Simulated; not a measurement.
**Geometry relaxation, with input and output: ZnBr (part 1 of 2)**

The run: geometry relaxation of ZnBr (P4/mmm, 2 atoms in the cell). Method and program: DFT PBE, scalar-relativistic, plane waves, PAW.

The structure was made by swapping elements on the sites of another compound; it need not be a known phase. The run did not end well. It belongs to a series of runs on one base structure; here: CuAu (L1_0) type (P4/mmm, No. 123).

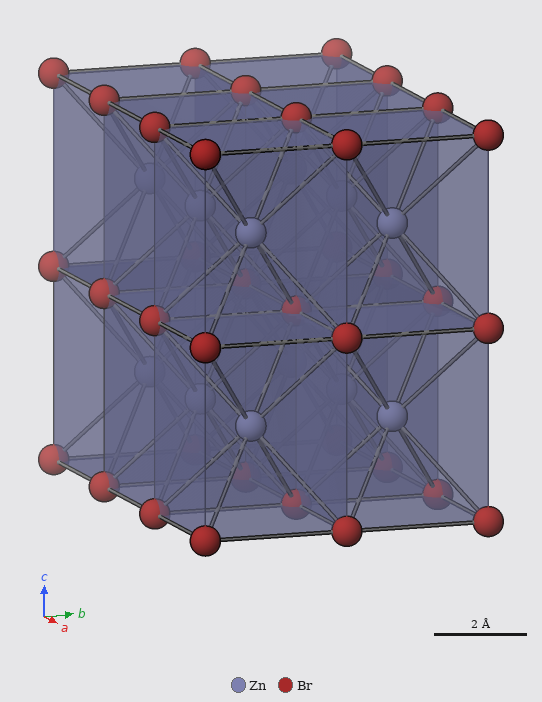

**Figure 1.** The structure as given in the input (polyhedral view of the cell of the calculation, repeated 3 × 2 × 2, seen slightly off an axis; polyhedra are completed across the faces of the cell).

**The input**
```yaml
crystal:
  lattice:
    - [3.2684364183, 0.0, 0.0]
    - [0.0, 3.2684364183, 0.0]
    - [0.0, 0.0, 4.2839863054]
  atoms:
    - { symbol: Zn, position: [0.5, 0.5, 0.5] }
    - { symbol: Br, position: [0.0, 0.0, 0.0] }
basis:
  ecutwfc: 420
kpoints:
  mp_grid: { grid: [18, 18, 14] }
hamiltonian:
  xc: pbe
scf:
  occupations: { method: gaussian, width: 0.1 }
output:
  forces: true
  stress: true
  eigenvalues: true
relax:
  adjacent_minimum: "off"
  f_tol: 0.01
  max_steps: 80
  cell: { stress_tol: 0.05 }
```

Hardware: 1 thread of AMD EPYC (Zen 3), 192 GiB of memory available, shared host.

Command:
```bash
dft run input.yaml --threads 1 --pin off --max-ram 2560MiB --backend cpu --events-out ev --progress --plain --runs-dir out
```

**What the program printed**
```
Engine: dft, x86_64-unknown-linux-gnu
Pseudopotentials: kind: paw
Pseudopotential: Zn, paw, valence charge 12, recommended cutoff 420 eV (normal), Zn.paw
Pseudopotential: Br, paw, valence charge 7, recommended cutoff 420 eV (normal), Br.paw
Functional definition: PBE
  parameter kappa = 0.804
  parameter beta = 0.06672455060314922
  exchange = pbe_x(kappa = kappa, mu = beta*pi^2/3)
  correlation = pbe_c(beta = beta)
Crystal: 2 atoms, lattice volume = 45.764 Å³
Basis set: ecut = 420 eV, 895 PW (Γ), exchange–correlation on 48×48×60 points (8 copies of the dense FFT grid, shifted against one another)
Bands: 14, of which v1, the nominal top of the filled ones, is band 10 counted from 1 (9 counted from 0)
Symmetry: 16 space group operations
Space group: P4/mmm (ITA 123), of the structure as read, at distance tolerance 3.6e-5 Å
k-points: 440 of 4536
Non-local potential: Zn, projectors of the file, l = 0: 2, l = 1: 2, l = 2: 3, l = 3: 1
Non-local potential: Br, projectors of the file, l = 0: 2, l = 1: 2, l = 2: 2
PAW form: soft (Blöchl's): semilocal exchange-correlation on the pseudo side does not see the compensation charge
PAW one-centre angular grid: Zn, 590 points (default); XC on 64 Gauss nodes
PAW one-centre angular grid: Br, 110 points (default); XC on 64 Gauss nodes
Initial density: superposition of atomic densities (neutral atoms: chi_scale 0, normalization atom), corrected by the library's trained network
Initial wavefunctions: pseudopotential atomic-orbital guess
Functional: x = pbe(κ = 0.804, μ = 0.2195149727645171), c = pbe(β = 0.06672455060314922)
SCF iter   1: F=—  HF=-6101.840749 eV  |F-HF|=—  |Δ(HF+E_count)|=         —  Δρ=2.29e-3  dr2=2.08e-3  ethr=1.77e-3  ⟨swp⟩=5.6  Hψ=34507  notcnv=0
preconditioner: auto → none  [metal: Δε(μ)=0.008 eV  Ē_g=11.960 eV  σ=0.100 eV  W_gap=0.04  n_scr=6 (ndim 8)  ℏωp=23.9 eV  f_vac=0.000  D(μ)=1.55/eV (n_scr^D=14)  sad-step TF]
SCF iter   2: F=—  HF=-6101.840345 eV  |F-HF|=—  |Δ(HF+E_count)|=   4.04e-4  Δρ=1.38e-3  dr2=8.23e-4  ethr=1.09e-5  ⟨swp⟩=2.0  Hψ=12679  notcnv=0
SCF iter   3: F=—  HF=-6101.840197 eV  |F-HF|=—  |Δ(HF+E_count)|=   1.48e-4  Δρ=7.07e-4  dr2=1.35e-4  ethr=4.33e-6  ⟨swp⟩=2.0  Hψ=9823  notcnv=0  defer=1
SCF iter   4: F=—  HF=-6101.840164 eV  |F-HF|=—  |Δ(HF+E_count)|=   3.35e-5  Δρ=2.53e-4  dr2=2.20e-5  ethr=7.09e-7  ⟨swp⟩=2.0  Hψ=8453  notcnv=0  defer=1
SCF iter   5: F=—  HF=-6101.840139 eV  |F-HF|=—  |Δ(HF+E_count)|=   2.47e-5  Δρ=4.85e-5  dr2=1.15e-6  ethr=1.16e-7  ⟨swp⟩=2.2  Hψ=9482  notcnv=0
SCF iter   6: F=-6101.840139 eV  HF=-6101.840139 eV  |F-HF|=1.10e-7  |Δ(HF+E_count)|=   1.85e-8  Δρ=1.75e-5  dr2=8.08e-8  ethr=5.26e-10  ⟨swp⟩=4.9  Hψ=33677  notcnv=0
SCF 1 converged in 6 iterations: F = -6101.840139 eV  dr2 = 8.08e-8
  greatest PAW one-centre occupation: 0.987 electrons in one spin orbital (limit 2), on the Zn atom at site 0 (counted from 0), in its partial waves of l = 2
relax step   1: F+E_penalty+E_count = -6101.84013893 eV  Δ(F+E_penalty+E_count) = +0.000e0 eV  max|allowed force component| = 1.104e-29 eV/Å  Δτ_max = 0.0000 Å  P = +1.199 GPa  Ω = 45.764 Å³  (6 SCF iters, dr2 threshold 1.00e-7 eV, accepted)
Crystal: 2 atoms, lattice volume = 46.417 Å³
Basis set: ecut = 420 eV, 917 PW (Γ), exchange–correlation on 48×48×60 points (8 copies of the dense FFT grid, shifted against one another)
Initial density: handed on by an earlier stage of this run
Initial wavefunctions: those handed on with the density
iter 1 solved again at ethr=3.65e-5 eV; its pass at ethr=3.10e-3 eV (dr2=6.93e-3 eV) is discarded
SCF iter   1: F=—  HF=-6102.015880 eV  |F-HF|=—  |Δ(HF+E_count)|=         —  Δρ=3.49e-3  dr2=6.99e-3  ethr=3.65e-5  ⟨swp⟩=2.0  Hψ=59143  notcnv=0
preconditioner: auto → none  [metal: Δε(μ)=0.004 eV  Ē_g=11.879 eV  σ=0.100 eV  W_gap=0.02  n_scr=6 (ndim 8)  ℏωp=23.8 eV  f_vac=0.000  D(μ)=1.40/eV (n_scr^D=6)]
SCF iter   2: F=—  HF=-6102.014280 eV  |F-HF|=—  |Δ(HF+E_count)|=   1.60e-3  Δρ=1.75e-3  dr2=1.19e-3  ethr=3.65e-5  ⟨swp⟩=1.6  Hψ=7934  notcnv=0
SCF iter   3: F=—  HF=-6102.014153 eV  |F-HF|=—  |Δ(HF+E_count)|=   1.27e-4  Δρ=5.74e-4  dr2=1.10e-4  ethr=6.25e-6  ⟨swp⟩=2.3  Hψ=10525  notcnv=0
SCF iter   4: F=—  HF=-6102.014058 eV  |F-HF|=—  |Δ(HF+E_count)|=   9.50e-5  Δρ=2.24e-4  dr2=1.11e-5  ethr=5.81e-7  ⟨swp⟩=3.1  Hψ=12624  notcnv=0
iter 5 did not close the SCF: its close was put off for the readings that it lacked (scf_convergence_deferred on its scf_iter line)
SCF iter   5: F=-6102.014060 eV  HF=-6102.014060 eV  |F-HF|=7.69e-9  |Δ(HF+E_count)|=   1.70e-6  Δρ=2.18e-5  dr2=1.96e-7  ethr=5.86e-8  ⟨swp⟩=2.1  Hψ=10019  notcnv=0
SCF iter   6: F=-6102.014060 eV  HF=-6102.014060 eV  |F-HF|=3.69e-9  |Δ(HF+E_count)|=   1.13e-7  Δρ=4.32e-6  dr2=5.97e-9  ethr=1.03e-9  ⟨swp⟩=6.0  Hψ=39989  notcnv=0
SCF 2 converged in 6 iterations: F = -6102.014060 eV  dr2 = 5.97e-9
relax step   2: F+E_penalty+E_count = -6102.01405970 eV  Δ(F+E_penalty+E_count) = -1.739e-1 eV  max|allowed force component| = 7.396e-32 eV/Å  Δτ_max = 0.0000 Å  P = -0.040 GPa  Ω = 46.417 Å³  energy of the carried Pulay correction = -1.352e-4 eV  (6 SCF iters, dr2 threshold 2.00e-7 eV, accepted)
Crystal: 2 atoms, lattice volume = 45.637 Å³
Basis set: ecut = 420 eV, 913 PW (Γ), exchange–correlation on 48×48×60 points (8 copies of the dense FFT grid, shifted against one another)
iter 1 solved again at ethr=2.34e-5 eV; its pass at ethr=3.10e-3 eV (dr2=4.46e-3 eV) is discarded
SCF iter   1: F=—  HF=-6102.132496 eV  |F-HF|=—  |Δ(HF+E_count)|=         —  Δρ=2.81e-3  dr2=4.60e-3  ethr=2.34e-5  ⟨swp⟩=2.9  Hψ=63828  notcnv=0
preconditioner: auto → none  [metal: Δε(μ)=0.000 eV  Ē_g=11.940 eV  σ=0.100 eV  W_gap=0.00  n_scr=6 (ndim 8)  ℏωp=24.0 eV  f_vac=0.000  D(μ)=1.05/eV (n_scr^D=6)]
SCF iter   2: F=—  HF=-6102.131376 eV  |F-HF|=—  |Δ(HF+E_count)|=   1.12e-3  Δρ=1.73e-3  dr2=7.93e-4  ethr=2.34e-5  ⟨swp⟩=2.0  Hψ=10083  notcnv=0
SCF iter   3: F=—  HF=-6102.131136 eV  |F-HF|=—  |Δ(HF+E_count)|=   2.40e-4  Δρ=6.91e-4  dr2=1.11e-4  ethr=4.18e-6  ⟨swp⟩=2.8  Hψ=12936  notcnv=0
SCF iter   4: F=—  HF=-6102.131125 eV  |F-HF|=—  |Δ(HF+E_count)|=   1.05e-5  Δρ=3.05e-4  dr2=1.70e-5  ethr=5.84e-7  ⟨swp⟩=2.4  Hψ=12361  notcnv=0
SCF iter   5: F=—  HF=-6102.131125 eV  |F-HF|=—  |Δ(HF+E_count)|=   7.84e-7  Δρ=6.18e-5  dr2=7.71e-7  ethr=8.95e-8  ⟨swp⟩=2.2  Hψ=9843  notcnv=0
SCF iter   6: F=-6102.131125 eV  HF=-6102.131125 eV  |F-HF|=2.59e-8  |Δ(HF+E_count)|=   5.75e-7  Δρ=1.27e-5  dr2=5.30e-8  ethr=1.05e-9  ⟨swp⟩=9.2  Hψ=42215  notcnv=0
SCF 3 converged in 6 iterations: F = -6102.131125 eV  dr2 = 5.30e-8
relax step   3: F+E_penalty+E_count = -6102.13112515 eV  Δ(F+E_penalty+E_count) = -1.171e-1 eV  max|allowed force component| = 1.614e-28 eV/Å  Δτ_max = 0.0000 Å  P = -0.000 GPa  Ω = 45.637 Å³  energy of the carried Pulay correction = +5.963e-5 eV  (6 SCF iters, dr2 threshold 2.00e-7 eV, accepted)
Crystal: 2 atoms, lattice volume = 44.725 Å³
Basis set: ecut = 420 eV, 873 PW (Γ), exchange–correlation on 48×48×60 points (8 copies of the dense FFT grid, shifted against one another)
iter 1 solved again at ethr=1.38e-5 eV; its pass at ethr=3.10e-3 eV (dr2=2.63e-3 eV) is discarded
SCF iter   1: F=—  HF=-6102.203122 eV  |F-HF|=—  |Δ(HF+E_count)|=         —  Δρ=2.62e-3  dr2=2.66e-3  ethr=1.38e-5  ⟨swp⟩=3.4  Hψ=70190  notcnv=0
preconditioner: auto → none  [metal: Δε(μ)=0.021 eV  Ē_g=12.005 eV  σ=0.100 eV  W_gap=0.12  n_scr=6 (ndim 8)  ℏωp=24.2 eV  f_vac=0.000  D(μ)=0.76/eV (n_scr^D=2)]
SCF iter   2: F=—  HF=-6102.202519 eV  |F-HF|=—  |Δ(HF+E_count)|=   6.03e-4  Δρ=1.46e-3  dr2=4.49e-4  ethr=1.38e-5  ⟨swp⟩=3.0  Hψ=13432  notcnv=0
SCF iter   3: F=—  HF=-6102.202398 eV  |F-HF|=—  |Δ(HF+E_count)|=   1.22e-4  Δρ=6.52e-4  dr2=8.58e-5  ethr=2.36e-6  ⟨swp⟩=3.3  Hψ=13474  notcnv=0
SCF iter   4: F=—  HF=-6102.202397 eV  |F-HF|=—  |Δ(HF+E_count)|=   8.32e-7  Δρ=2.89e-4  dr2=1.76e-5  ethr=4.52e-7  ⟨swp⟩=3.0  Hψ=12645  notcnv=0
SCF iter   5: F=—  HF=-6102.202397 eV  |F-HF|=—  |Δ(HF+E_count)|=   1.46e-8  Δρ=6.99e-5  dr2=8.36e-7  ethr=9.25e-8  ⟨swp⟩=2.1  Hψ=9764  notcnv=0
SCF iter   6: F=-6102.202397 eV  HF=-6102.202397 eV  |F-HF|=3.92e-9  |Δ(HF+E_count)|=   7.09e-7  Δρ=6.96e-6  dr2=1.71e-8  ethr=1.05e-9  ⟨swp⟩=9.7  Hψ=43121  notcnv=0
SCF 4 converged in 6 iterations: F = -6102.202397 eV  dr2 = 1.71e-8
relax step   4: F+E_penalty+E_count = -6102.20239742 eV  Δ(F+E_penalty+E_count) = -7.127e-2 eV  max|allowed force component| = 6.409e-30 eV/Å  Δτ_max = 0.0000 Å  P = +0.351 GPa  Ω = 44.725 Å³  energy of the carried Pulay correction = +2.887e-4 eV  (6 SCF iters, dr2 threshold 2.00e-7 eV, accepted)
Crystal: 2 atoms, lattice volume = 45.023 Å³
iter 1 solved again at ethr=2.08e-6 eV; its pass at ethr=3.10e-3 eV (dr2=3.95e-4 eV) is discarded
SCF iter   1: F=—  HF=-6102.215876 eV  |F-HF|=—  |Δ(HF+E_count)|=         —  Δρ=1.57e-3  dr2=4.04e-4  ethr=2.08e-6  ⟨swp⟩=3.8  Hψ=71121  notcnv=0
preconditioner: auto → none  [metal: Δε(μ)=0.028 eV  Ē_g=11.952 eV  σ=0.100 eV  W_gap=0.15  n_scr=6 (ndim 8)  ℏωp=24.1 eV  f_vac=0.000  D(μ)=0.70/eV (n_scr^D=0)]
SCF iter   2: F=—  HF=-6102.215841 eV  |F-HF|=—  |Δ(HF+E_count)|=   3.57e-5  Δρ=7.46e-4  dr2=8.35e-5  ethr=2.08e-6  ⟨swp⟩=2.5  Hψ=9496  notcnv=0
SCF iter   3: F=—  HF=-6102.215878 eV  |F-HF|=—  |Δ(HF+E_count)|=   3.67e-5  Δρ=3.08e-4  dr2=2.94e-5  ethr=4.40e-7  ⟨swp⟩=3.3  Hψ=14067  notcnv=0
SCF iter   4: F=—  HF=-6102.215862 eV  |F-HF|=—  |Δ(HF+E_count)|=   1.57e-5  Δρ=4.22e-5  dr2=5.64e-7  ethr=1.55e-7  ⟨swp⟩=3.1  Hψ=12015  notcnv=0
SCF iter   5: F=-6102.215862 eV  HF=-6102.215862 eV  |F-HF|=4.81e-8  |Δ(HF+E_count)|=   3.57e-7  Δρ=1.23e-5  dr2=6.82e-8  ethr=1.05e-9  ⟨swp⟩=10.3  Hψ=44318  notcnv=0
SCF 5 converged in 5 iterations: F = -6102.215862 eV  dr2 = 6.82e-8
relax step   5: F+E_penalty+E_count = -6102.21586215 eV  Δ(F+E_penalty+E_count) = -1.346e-2 eV  max|allowed force component| = 1.459e-29 eV/Å  Δτ_max = 0.0000 Å  P = -0.003 GPa  Ω = 45.023 Å³  energy of the carried Pulay correction = +2.267e-4 eV  (5 SCF iters, dr2 threshold 2.00e-7 eV, accepted)
Crystal: 2 atoms, lattice volume = 45.022 Å³
iter 1 solved again at ethr=1.41e-7 eV; its pass at ethr=3.10e-3 eV (dr2=2.68e-5 eV) is discarded
```

The PBE cell relaxation behind this (2 atoms in its input) was stopped at its time limit after 2.6 min of wall time on one thread of AMD EPYC 7R43 (Zen 3). The machine was shared with other jobs. The program was a development build.
